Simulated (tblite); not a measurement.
**Geometry relaxation, with input and output: CH$_{9}$NSi$_{2}$ (part 1 of 2)**

The run: geometry relaxation of CH$_{9}$NSi$_{2}$. Method and program: GFN1-xTB, R-SCC (tblite 0.8.0).

The geometry comes from this level: PBE0-D4/def2-TZVP.

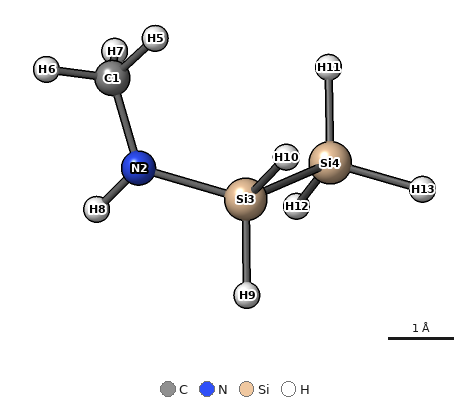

Figure 1. The starting structure (ball-and-stick view, seen at a tilt; atoms are numbered from 1 in the order of the input).

**Key numbers**

- outcome: converged
- total energy: −13.898574 hartree
- basis functions: 44
- largest force: 0.002 eV/Å
- HOMO: −11.09 eV
- LUMO: −6.76 eV
- dipole moment: 2.56 D
- hardware: 1 thread of Intel Xeon @ 2.50GHz (Skylake/Cascade Lake), 189 GiB of memory available, shared host
- wall time: 7.5 s
- peak memory: 0.085 GiB

**Input (xtb_job.py)**
```python
# GFN1-xTB geometry optimisation
import json
import numpy as np
from tblite.interface import Calculator
from tblite.interface import symbols_to_numbers
from scipy.optimize import minimize

symbols = list(map(str, np.loadtxt("geom.xyz", skiprows=2, usecols=0, dtype=str, ndmin=1)))
numbers = np.array(symbols_to_numbers(symbols))
positions = np.loadtxt("geom.xyz", skiprows=2, usecols=(1, 2, 3), ndmin=2) / 0.52917721

calculator = Calculator("GFN1-xTB", numbers, positions, charge=0, uhf=0)
calculator.set("verbosity", 0)
calculator.set("accuracy", 0.01)
last, frames, energies, grads = [None], [], [], []

def fun(x):
    calculator.update(x.reshape(-1, 3))
    last[0] = calculator.singlepoint(last[0])
    return float(last[0].get('energy')), last[0].get('gradient').ravel()

def show(x):
    e, g = fun(x)
    frames.append(x.reshape(-1, 3).tolist())
    energies.append(e)
    grads.append(g.reshape(-1, 3).tolist())
    print(f"{len(energies) - 1:4d} {e:16.9f} {np.abs(g).max():12.3e} {np.linalg.norm(g):12.3e}")

print("step      energy/Eh       max grad     grad norm")
show(positions.ravel())
opt = minimize(fun, positions.ravel(), jac=True, method="BFGS", callback=show, options={"gtol": 3e-05, "maxiter": 500})
print("converged:", opt.success, "-", opt.message)
fun(opt.x)
sp = last[0]
final = opt.x.reshape(-1, 3)
print("final geometry (angstrom)")
for s, p in zip(symbols, final * 0.529177210903):
    print(f"{s:<2} {p[0]:12.6f} {p[1]:12.6f} {p[2]:12.6f}")
print(f"E(total): {sp.get('energy') * 27.211386:.8f} eV")
eps = np.atleast_2d(sp.get("orbital-energies")) * 27.211386
occ = np.atleast_2d(sp.get("orbital-occupations"))
filled = occ.sum(axis=0) if eps.shape[0] == 1 else occ[0]
homo = np.nonzero(filled > 0.5)[0].max()
print("  MO   occupation   energy/eV")
for i in range(max(0, homo - 4), min(eps.shape[1], homo + 5)):
    print(f"{i + 1:4d} {filled[i]:10.4f} {eps[0, i]:12.4f}")
mu = sp.get("dipole") * 2.541746
print(f"Dipole moment: {np.linalg.norm(mu):.4f} D, components " + " ".join(f"{c:.4f}" for c in mu))
q = sp.get("charges")
print("Charges:", " ".join(f"{s}{i + 1}={c:+.4f}" for i, (s, c) in enumerate(zip(symbols, q))))
out = {k: np.asarray(sp.get(k)).tolist() for k in ("energy", "gradient", "charges", "dipole", "orbital-energies", "orbital-occupations")}
out.update(symbols=symbols, positions=(positions * 0.529177210903).tolist(), final=final.tolist(), frames=frames, step_energies=energies, grads=grads, success=bool(opt.success))
json.dump(out, open("results.json", "w"))
```

**File geom.xyz**
```
13
start geometry
C     -0.537300     1.715600    -0.830500
N     -0.739300     1.081100     0.454800
Si     0.356100    -0.081900     1.096900
Si     0.581900    -2.055400    -0.167100
H      0.528100     1.914000    -0.975500
H     -1.050100     2.680500    -0.871200
H     -0.878100     1.113100    -1.683100
H     -1.709600     0.992000     0.712300
H     -0.130400    -0.436600     2.458400
H      1.705700     0.545500     1.192600
H      1.019900    -1.748000    -1.558400
H     -0.716200    -2.782900    -0.252300
H      1.589600    -2.971800     0.438000
```

Run as:
```bash
python xtb_job.py
```

**What the program printed**
```
step      energy/Eh       max grad     grad norm
   0    -13.889717554    1.498e-02    4.172e-02
   1    -13.891158217    1.003e-02    2.937e-02
   2    -13.893013962    8.516e-03    1.968e-02
   3    -13.893591032    9.316e-03    1.863e-02
   4    -13.894129960    5.942e-03    1.621e-02
   5    -13.894581027    5.948e-03    1.415e-02
   6    -13.894940146    6.131e-03    1.389e-02
   7    -13.895254692    7.561e-03    1.350e-02
   8    -13.895553116    5.193e-03    1.234e-02
   9    -13.895815636    5.232e-03    1.141e-02
  10    -13.896039510    5.266e-03    1.015e-02
  11    -13.896188798    3.561e-03    7.889e-03
  12    -13.896272425    2.158e-03    5.848e-03
  13    -13.896325736    2.090e-03    5.113e-03
  14    -13.896372566    2.170e-03    5.215e-03
  15    -13.896420474    2.051e-03    5.155e-03
  16    -13.896462321    1.636e-03    4.479e-03
  17    -13.896493596    1.466e-03    3.926e-03
  18    -13.896520180    1.845e-03    3.910e-03
  19    -13.896547873    1.875e-03    3.951e-03
  20    -13.896572922    1.300e-03    3.534e-03
  21    -13.896591567    1.422e-03    2.916e-03
  22    -13.896605326    1.222e-03    2.690e-03
  23    -13.896618390    1.197e-03    2.851e-03
  24    -13.896634094    1.370e-03    3.126e-03
  25    -13.896652589    1.427e-03    3.310e-03
  26    -13.896672984    1.356e-03    3.422e-03
  27    -13.896694881    1.653e-03    3.475e-03
  28    -13.896716068    1.475e-03    3.193e-03
  29    -13.896731432    9.080e-04    2.502e-03
  30    -13.896740445    6.514e-04    2.022e-03
  31    -13.896747497    6.757e-04    2.089e-03
  32    -13.896756948    1.043e-03    2.566e-03
  33    -13.896771293    1.157e-03    3.124e-03
  34    -13.896788886    1.483e-03    3.228e-03
  35    -13.896805763    1.701e-03    2.960e-03
  36    -13.896822010    1.655e-03    3.058e-03
  37    -13.896842628    1.436e-03    3.687e-03
  38    -13.896872151    1.697e-03    4.249e-03
  39    -13.896902324    1.622e-03    3.686e-03
  40    -13.896919454    1.011e-03    2.270e-03
  41    -13.896926233    6.040e-04    1.604e-03
  42    -13.896930596    7.272e-04    1.675e-03
  43    -13.896936867    1.013e-03    1.986e-03
  44    -13.896945532    1.015e-03    2.181e-03
  45    -13.896954584    8.348e-04    2.017e-03
  46    -13.896961859    8.229e-04    1.786e-03
  47    -13.896968110    7.800e-04    1.861e-03
  48    -13.896975689    1.162e-03    2.192e-03
  49    -13.896987633    1.353e-03    2.633e-03
  50    -13.897005921    1.363e-03    3.010e-03
  51    -13.897027275    1.629e-03    2.952e-03
  52    -13.897043903    1.267e-03    2.820e-03
  53    -13.897052108    1.172e-03    3.026e-03
  54    -13.897063314    1.117e-03    2.714e-03
  55    -13.897075261    1.071e-03    2.352e-03
  56    -13.897093876    8.214e-04    1.940e-03
  57    -13.897116657    9.646e-04    1.736e-03
  58    -13.897134850    1.040e-03    1.978e-03
  59    -13.897146041    1.093e-03    2.474e-03
  60    -13.897154011    8.736e-04    2.187e-03
  61    -13.897163859    6.346e-04    1.739e-03
  62    -13.897170477    6.054e-04    1.570e-03
  63    -13.897176647    4.518e-04    1.356e-03
  64    -13.897180186    4.177e-04    1.174e-03
  65    -13.897183013    5.113e-04    1.557e-03
  66    -13.897185664    4.843e-04    1.179e-03
  67    -13.897189008    3.795e-04    9.740e-04
  68    -13.897191668    3.695e-04    1.134e-03
  69    -13.897194379    5.641e-04    1.347e-03
  70    -13.897198653    6.225e-04    1.512e-03
  71    -13.897205031    6.357e-04    1.581e-03
  72    -13.897212189    6.634e-04    1.570e-03
  73    -13.897219713    6.177e-04    1.609e-03
  74    -13.897225642    6.104e-04    1.602e-03
  75    -13.897230567    4.925e-04    1.543e-03
  76    -13.897235867    5.731e-04    1.616e-03
  77    -13.897243712    7.441e-04    1.899e-03
  78    -13.897255360    8.660e-04    2.250e-03
  79    -13.897267917    7.731e-04    2.239e-03
  80    -13.897277599    7.859e-04    1.970e-03
  81    -13.897284074    8.057e-04    1.962e-03
  82    -13.897289587    8.764e-04    2.148e-03
  83    -13.897295630    6.632e-04    1.697e-03
  84    -13.897304308    6.156e-04    1.256e-03
  85    -13.897309338    5.881e-04    1.389e-03
  86    -13.897313087    5.763e-04    1.386e-03
  87    -13.897318060    6.462e-04    1.209e-03
  88    -13.897322254    4.636e-04    9.517e-04
  89    -13.897325060    2.795e-04    8.323e-04
  90    -13.897326752    2.962e-04    8.073e-04
  91    -13.897328488    5.809e-04    1.379e-03
  92    -13.897330648    4.373e-04    1.017e-03
  93    -13.897333962    4.431e-04    9.078e-04
  94    -13.897339808    4.852e-04    9.741e-04
  95    -13.897349078    5.489e-04    1.252e-03
  96    -13.897358313    7.577e-04    1.786e-03
  97    -13.897363316    8.093e-04    1.860e-03
  98    -13.897368992    6.295e-04    1.559e-03
  99    -13.897374090    5.680e-04    1.580e-03
 100    -13.897381882    9.735e-04    1.993e-03
 101    -13.897393861    1.343e-03    2.600e-03
 102    -13.897412448    1.376e-03    3.129e-03
 103    -13.897435495    1.207e-03    3.029e-03
 104    -13.897452312    1.492e-03    2.820e-03
 105    -13.897466431    1.115e-03    2.269e-03
 106    -13.897475190    1.876e-03    4.277e-03
 107    -13.897487847    1.316e-03    2.893e-03
 108    -13.897507759    7.662e-04    1.757e-03
 109    -13.897535037    1.439e-03    2.830e-03
 110    -13.897547177    1.412e-03    2.965e-03
 111    -13.897566022    1.308e-03    2.486e-03
 112    -13.897582543    1.416e-03    3.099e-03
 113    -13.897600616    9.501e-04    2.036e-03
 114    -13.897608477    1.070e-03    2.273e-03
 115    -13.897615501    5.196e-04    1.573e-03
 116    -13.897621339    7.482e-04    1.708e-03
 117    -13.897628747    6.087e-04    1.641e-03
 118    -13.897632861    1.098e-03    2.622e-03
 119    -13.897638899    9.127e-04    1.984e-03
 120    -13.897645630    8.667e-04    1.775e-03
 121    -13.897650569    7.107e-04    1.759e-03
 122    -13.897655379    5.724e-04    1.417e-03
 123    -13.897661146    6.426e-04    1.627e-03
 124    -13.897667305    6.209e-04    1.752e-03
 125    -13.897677487    7.534e-04    2.012e-03
 126    -13.897692791    8.684e-04    2.135e-03
 127    -13.897706276    8.256e-04    2.282e-03
 128    -13.897715748    9.790e-04    2.225e-03
 129    -13.897719662    7.844e-04    2.542e-03
 130    -13.897725981    7.489e-04    1.881e-03
 131    -13.897734918    9.668e-04    1.883e-03
 132    -13.897741825    1.250e-03    2.370e-03
 133    -13.897752781    1.621e-03    3.157e-03
 134    -13.897769956    1.388e-03    3.217e-03
 135    -13.897786845    1.005e-03    3.064e-03
 136    -13.897801085    1.085e-03    2.398e-03
 137    -13.897809046    6.449e-04    1.707e-03
 138    -13.897815920    6.311e-04    1.383e-03
 139    -13.897819764    6.476e-04    1.409e-03
 140    -13.897825202    6.066e-04    1.298e-03
 141    -13.897829050    5.155e-04    1.116e-03
 142    -13.897832432    4.492e-04    1.094e-03
 143    -13.897835933    5.445e-04    1.231e-03
 144    -13.897840148    4.739e-04    1.288e-03
 145    -13.897844202    4.229e-04    1.061e-03
 146    -13.897846834    3.249e-04    7.692e-04
 147    -13.897848159    2.569e-04    6.643e-04
 148    -13.897848984    2.516e-04    6.498e-04
 149    -13.897849855    3.324e-04    7.514e-04
 150    -13.897851250    4.022e-04    9.620e-04
 151    -13.897853623    5.268e-04    1.279e-03
 152    -13.897857787    7.229e-04    1.624e-03
 153    -13.897864990    8.943e-04    1.904e-03
 154    -13.897875113    8.875e-04    1.966e-03
 155    -13.897881844    6.157e-04    1.576e-03
 156    -13.897886114    1.860e-04    6.081e-04
 157    -13.897886722    2.734e-04    7.304e-04
 158    -13.897887267    1.393e-04    3.217e-04
 159    -13.897887402    1.375e-04    2.989e-04
 160    -13.897887645    1.521e-04    3.055e-04
 161    -13.897888071    1.862e-04    3.601e-04
 162    -13.897888790    2.203e-04    4.789e-04
 163    -13.897889917    2.429e-04    6.571e-04
 164    -13.897891455    2.910e-04    7.988e-04
 165    -13.897893206    3.002e-04    7.605e-04
 166    -13.897895143    2.205e-04    5.678e-04
 167    -13.897896322    1.797e-04    5.233e-04
 168    -13.897897440    2.568e-04    6.280e-04
 169    -13.897899122    2.933e-04    8.216e-04
 170    -13.897901395    3.295e-04    1.131e-03
 171    -13.897904253    4.440e-04    1.455e-03
 172    -13.897908668    5.428e-04    1.795e-03
 173    -13.897914518    7.639e-04    2.279e-03
 174    -13.897923010    1.004e-03    2.834e-03
 175    -13.897937611    1.213e-03    3.451e-03
 176    -13.897962017    1.422e-03    4.215e-03
 177    -13.898000249    1.691e-03    4.861e-03
 178    -13.898058544    1.856e-03    4.609e-03
 179    -13.898124619    2.660e-03    6.106e-03
 180    -13.898207129    2.055e-03    4.360e-03
 181    -13.898229221    2.733e-03    6.564e-03
 182    -13.898271860    2.579e-03    6.067e-03
 183    -13.898348114    1.787e-03    4.893e-03
 184    -13.898411572    2.713e-03    6.515e-03
 185    -13.898448508    1.211e-03    2.979e-03
 186    -13.898479748    1.638e-03    4.149e-03
 187    -13.898505145    1.680e-03    4.075e-03
 188    -13.898521066    1.276e-03    3.431e-03
 189    -13.898535211    1.168e-03    2.778e-03
 190    -13.898551440    8.087e-04    1.651e-03
 191    -13.898560087    5.676e-04    1.321e-03
 192    -13.898566538    5.482e-04    1.373e-03
 193    -13.898568381    2.738e-04    7.488e-04
 194    -13.898569247    2.552e-04    5.923e-04
 195    -13.898569804    1.311e-04    4.138e-04
 196    -13.898570029    1.455e-04    3.811e-04
 197    -13.898570294    1.431e-04    3.171e-04
 198    -13.898570528    1.564e-04    3.560e-04
 199    -13.898570790    1.505e-04    3.145e-04
 200    -13.898571098    2.003e-04    3.828e-04
 201    -13.898571445    1.994e-04    3.552e-04
 202    -13.898571970    1.890e-04    3.607e-04
 203    -13.898572612    1.736e-04    3.805e-04
 204    -13.898573357    1.985e-04    4.000e-04
 205    -13.898573989    1.476e-04    2.940e-04
 206    -13.898574262    7.138e-05    1.659e-04
 207    -13.898574331    3.761e-05    1.001e-04
 208    -13.898574354    2.853e-05    5.951e-05
converged: True - Optimization terminated successfully.
final geometry (angstrom)
C     -0.744744     1.354152    -0.947229
N     -0.600171     1.106913     0.495895
Si     0.338715    -0.098918     1.301284
Si     0.753585    -1.787382    -0.242171
H     -0.250660     0.554431    -1.508516
H     -0.288366     2.308527    -1.223349
H     -1.802949     1.372769    -1.220502
H     -1.103400     1.831994     0.994990
H     -0.445292    -0.456616     2.479694
H      1.562732     0.482900     1.862609
H      1.698953    -1.428611    -1.301261
H     -0.423713    -2.254441    -0.976245
H      1.325610    -3.020518     0.299700
E(total): -378.19947159 eV
  MO   occupation   energy/eV
   9     2.0000     -12.7970
  10     2.0000     -12.7505
  11     2.0000     -12.6849
  12     2.0000     -11.3990
  13     2.0000     -11.0930
  14     0.0000      -6.7638
  15     0.0000      -6.6586
  16     0.0000      -5.2306
  17     0.0000      -4.9096
Dipole moment: 2.5566 D, components -1.1483 2.2830 -0.0745
Charges: C1=+0.0733 N2=-0.4125 Si3=+0.2413 Si4=+0.1580 H5=+0.0361 H6=+0.0240 H7=+0.0238 H8=+0.2162 H9=-0.0684 H10=-0.0718 H11=-0.0739 H12=-0.0728 H13=-0.0733
```

**Trajectory as extended XYZ (Å, eV, eV/Å), 17 of the 209 frames kept, from step=0 to step=208**
```
13
Properties=species:S:1:pos:R:3:forces:R:3 step=0 energy=-377.95847
C    -0.5373    1.7156   -0.8305    0.0472   0.6280  -0.7702
N    -0.7393    1.0811    0.4548    0.1847  -0.6628   0.5979
Si    0.3561   -0.0819    1.0969    0.6365  -0.6408   0.3207
Si    0.5819   -2.0554   -0.1671   -0.0348   0.2561   0.1556
H     0.5281    1.9140   -0.9755    0.0375  -0.0541   0.0208
H    -1.0501    2.6805   -0.8712   -0.0940   0.0043   0.0710
H    -0.8781    1.1131   -1.6831   -0.0755  -0.0554   0.1706
H    -1.7096    0.9920    0.7123   -0.3536   0.3493  -0.1650
H    -0.1304   -0.4366    2.4584    0.1368   0.3901  -0.3644
H     1.7057    0.5455    1.1926   -0.5008   0.0085   0.1300
H     1.0199   -1.7480   -1.5584   -0.1333  -0.3573   0.3669
H    -0.7162   -2.7829   -0.2523    0.5124   0.0284  -0.1249
H     1.5896   -2.9718    0.4380   -0.3632   0.1055  -0.4091
13
Properties=species:S:1:pos:R:3:forces:R:3 step=13 energy=-378.13829
C    -0.5295    1.7208   -0.8446   -0.0287   0.0195   0.0153
N    -0.7377    1.0093    0.4320    0.0281  -0.0465   0.0031
Si    0.3889   -0.1034    1.1312   -0.0576  -0.0403  -0.0781
Si    0.5960   -2.0478   -0.1435    0.0287  -0.0565  -0.0061
H     0.5372    1.9178   -0.9913   -0.0986  -0.0452  -0.0184
H    -1.0659    2.6723   -0.8047    0.0485  -0.0114  -0.0633
H    -0.9061    1.1241   -1.6834    0.0292   0.1075   0.0166
H    -1.7158    1.0900    0.6855    0.0697  -0.0258   0.0428
H    -0.1225   -0.3244    2.4761   -0.0270   0.0319   0.0194
H     1.6535    0.6155    1.2649   -0.0142   0.0290   0.0179
H     1.0063   -1.8398   -1.5369   -0.0010   0.0359   0.0426
H    -0.6402   -2.8228   -0.2985    0.0158   0.0370   0.0313
H     1.5561   -3.0463    0.3282    0.0070  -0.0349  -0.0231
13
Properties=species:S:1:pos:R:3:forces:R:3 step=26 energy=-378.14774
C    -0.5380    1.7261   -0.8546   -0.0142  -0.0208   0.0588
N    -0.7322    0.9875    0.4085    0.0152  -0.0073   0.0051
Si    0.3876   -0.1168    1.1271    0.0548   0.0249   0.0697
Si    0.6184   -2.0707   -0.1275   -0.0063   0.0421   0.0229
H     0.5288    1.9019   -1.0109   -0.0277  -0.0293  -0.0503
H    -1.0479    2.6893   -0.7922    0.0010   0.0127   0.0021
H    -0.9381    1.1624   -1.7028    0.0032   0.0385   0.0012
H    -1.6943    1.0838    0.7099   -0.0027   0.0050  -0.0519
H    -0.1515   -0.2985    2.4717    0.0015  -0.0019  -0.0414
H     1.6404    0.6268    1.2800   -0.0306  -0.0368   0.0008
H     1.0130   -1.8169   -1.5142    0.0107   0.0084  -0.0314
H    -0.6337   -2.8132   -0.2780   -0.0265  -0.0204  -0.0004
H     1.5679   -3.0964    0.2978    0.0215  -0.0150   0.0147
13
Properties=species:S:1:pos:R:3:forces:R:3 step=39 energy=-378.15398
C    -0.5448    1.7366   -0.8664   -0.0150  -0.0188   0.0351
N    -0.7086    0.9719    0.3821   -0.0177  -0.0815   0.0650
Si    0.3998   -0.1215    1.1450   -0.0834   0.0338  -0.0409
Si    0.6345   -2.0712   -0.1115    0.0157   0.0106   0.0350
H     0.5153    1.8461   -1.0985    0.0137   0.0028  -0.0018
H    -0.9907    2.7250   -0.7386    0.0365   0.0441  -0.0200
H    -1.0391    1.2317   -1.7005   -0.0167  -0.0105  -0.0158
H    -1.6808    1.0316    0.6657    0.0308   0.0028  -0.0047
H    -0.1883   -0.2894    2.4692    0.0049  -0.0046  -0.0201
H     1.6460    0.6121    1.3305    0.0449   0.0377   0.0091
H     1.0180   -1.7912   -1.4969    0.0027  -0.0131  -0.0257
H    -0.6235   -2.8059   -0.2557   -0.0197  -0.0185  -0.0170
H     1.5823   -3.1107    0.2904    0.0031   0.0151   0.0017
```
